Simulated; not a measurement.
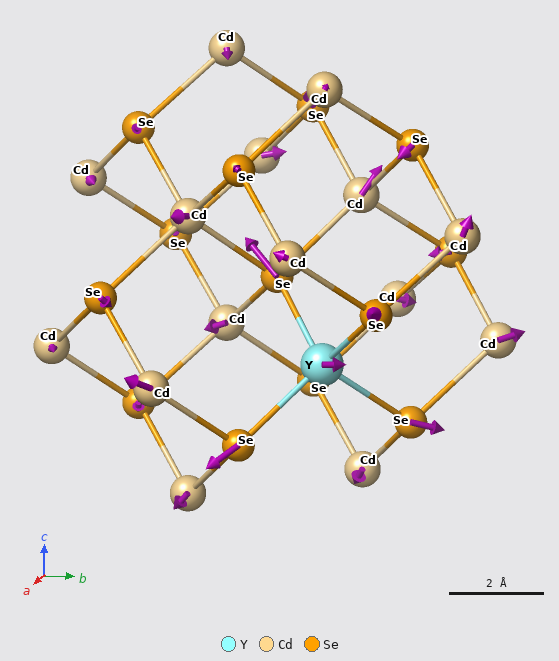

This is a relaxation of a defect cell of composition Y$_{2}$Cd$_{30}$Se$_{32}$. The starting structure is drawn; purple arrows show the displacements, magnified 10 times.

A ball-and-stick model of the atoms within 5.8 Å of the atom that moves most (axes of the cell of the calculation), seen slightly off an axis.

These are results of an electronic-structure code, DFT, PBEsol, PAW, plane waves, not measurements. Set-up: plane-wave cutoff 420 eV; k-point mesh 1 × 1 × 1; mesh shifted by (0.25, 0.25, 0.25); no spin polarisation; atoms relaxed in a fixed cell; force threshold 0.03 eV/Å; at most 80 steps.

Atoms of which element are displaced furthest, and by how much?

Answer. Selenium: up to 0.12 Å, against 0.08 Å for cadmium.

What did the optimiser do to the structure, and how much energy did it gain?

Answer. A Se atom moves most: 0.12 Å along [−2 −3 2]. By element the largest moves are Se 0.12 Å, Cd 0.08 Å, Y 0.05 Å. The lattice vectors keep their values. Some distances before and after: Se–Y 2.570 → 2.706 Å, Cd–Se 2.605 → 2.667 Å, Cd–Se 2.676 → 2.617 Å, Cd–Se 2.577 → 2.616 Å. Bond angles that change, for instance: Se–Cd–Se 112.2° → 107.6°, Y–Se–Cd 112.7° → 108.7°, Se–Cd–Se 111.4° → 107.6°. The energy falls by 0.594 eV per cell of the calculation in 3 geometry steps. Largest force component: 0.99 eV/Å at the start, 0.027 eV/Å at the end. Cost: 10 s on 1 × NVIDIA GB300 Max-Q with 8 threads of Arm Neoverse-V2, peak memory 2.5 GiB.
